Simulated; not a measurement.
# SF2 (sulfur difluoride) at SVWN5/STO-3G

What is the electronic atomisation energy of SF2 (sulfur difluoride) at SVWN5/STO-3G? 

Program for the calculation: unnamed code.

33 further runs of the same task are left out: 8 that didn't finish, 25 set aside as unsound or not needed.

## (1) Starting point

SF2 has 3 atoms, charge 0, and is taken as a singlet. SMILES: `FSF`. The coordinates come from a GFN2-xTB relaxation.

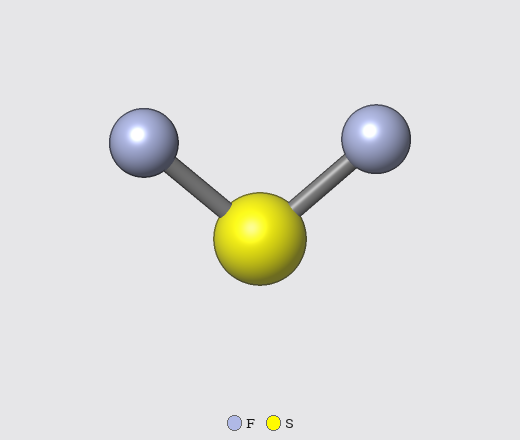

Viewed from a chosen angle; fluorine light blue, sulfur yellow.

## (2) The energy at SVWN5/STO-3G

input.yaml

```yaml
crystal:
  periodic: [false, false, false]
  atoms:
    - {symbol: F, position_ang: [0.454740, 1.131520, 0.375070]}
    - {symbol: S, position_ang: [-0.626960, 0.131720, -0.328340]}
    - {symbol: F, position_ang: [0.172220, -1.263230, -0.046730]}
basis:
  gaussian:
    orbitals: STO-3G
accuracy: high
hamiltonian:
  xc: {name: SVWN5}
```

Run with:

```sh
$ dft run input.yaml --threads 1 --pin off --max-ram 2610MiB --events-out events.jsonl --progress --plain --runs-dir runs
```

Output:

```text
Warning: RAYON_NUM_THREADS=1 ignored (pool sized by the plan → 1); use --threads N
Functional definition: SVWN5
  name "SVWN5"
  exchange = slater_x
  correlation = vwn5_c
334 factors; integrals over basis functions are off by at most 3.5e-8 eV
mean field evaluation 1: about -15993.6183 eV, gradient 1.2e1 eV
mean field evaluation 2: about -15992.9449 eV, gradient 1.9e1 eV
mean field evaluation 4: about -15994.2700 eV, gradient 5.5e-2 eV
mean field evaluation 8: about -15994.2445 eV, gradient 1.8e-2 eV
mean field evaluation 16: about -15994.2445 eV, gradient 2.1e-8 eV
mean field -15994.24450512 eV, -587.7776442749 hartree, gradient 2.1e-8 eV, S^2 0.000000; 0 other end points of the search recorded, 0 dependent functions left out
reference -15994.24450595 eV, -587.7776443053 hartree; 17, 17 occupied and 2, 2 virtual orbitals, 334 factors
Total energy: -15994.24450595 eV, -587.7776443053 hartree
```

It took 0.56 s on 1 thread of Arm Neoverse V1, shared host.

## (3) The F atom, same level

job.yaml

```yaml
crystal:
  periodic: [false, false, false]
  atoms:
    - {symbol: F, position_ang: [0.000000, 0.000000, 0.000000]}
basis:
  gaussian:
    orbitals: STO-3G
magnetization:
  spin_polarized: true
  initial_magnetization: 1
hamiltonian:
  xc: {name: SVWN5}
accuracy: high
```

Run with:

```sh
$ dft run job.yaml --threads 1 --pin off --max-ram 2610MiB --events-out events.jsonl --progress --plain --runs-dir runs
```

Output:

```text
Warning: RAYON_NUM_THREADS=1 ignored (pool sized by the plan → 1); use --threads N
Functional definition: SVWN5
  name "SVWN5"
  exchange = slater_x
  correlation = vwn5_c
15 factors; integrals over basis functions are off by at most 1.2e-9 eV
mean field evaluation 1: about -2655.5252 eV, gradient 1.3e-12 eV
mean field evaluation 2: about -2655.5252 eV, gradient 1.3e-11 eV
mean field evaluation 4: about -2655.5252 eV, gradient 0.0e0 eV
mean field evaluation 8: about -2655.5252 eV, gradient 2.6e-2 eV
mean field -2655.52520355 eV, -97.5887512508 hartree, gradient 0.0e0 eV, S^2 0.750000; 2 other end points of the search recorded, 0 dependent functions left out
reference -2655.52520383 eV, -97.5887512612 hartree; 5, 4 occupied and 0, 1 virtual orbitals, 15 factors
Total energy: -2655.52520383 eV, -97.5887512612 hartree
```

Run time: 0.18 s. Hardware: 1 thread of Arm Neoverse V1, shared host.

## (4) The S atom at the same level

molecule.yaml

```yaml
crystal:
  periodic: [false, false, false]
  atoms:
    - symbol: S
      position_ang: [0.000000, 0.000000, 0.000000]
basis:
  gaussian:
    orbitals: STO-3G
magnetization:
  spin_polarized: true
  initial_magnetization: 2
hamiltonian:
  xc: {name: SVWN5}
accuracy: high
```

Run the same way, it converges to -392.24376 Eh (log not shown).

## (5) Results

Level: SVWN5/STO-3G.

| quantity | value |
| --- | --- |
| molecule: total energy | -587.77764 Eh |
| F atom: total energy | -97.58875 Eh |
| F atom: ⟨S²⟩ | 0.750 |
| S atom: total energy | -392.24376 Eh |
| S atom: ⟨S²⟩ | 2.000 |
| electronic atomisation energy | 9.698 eV |

What this shows: Taking the molecule apart into free atoms costs 9.70 eV (936 kJ/mol), before zero-point energy and without spin-orbit coupling. In a minimal basis such a difference can be off by several eV, whatever the method.
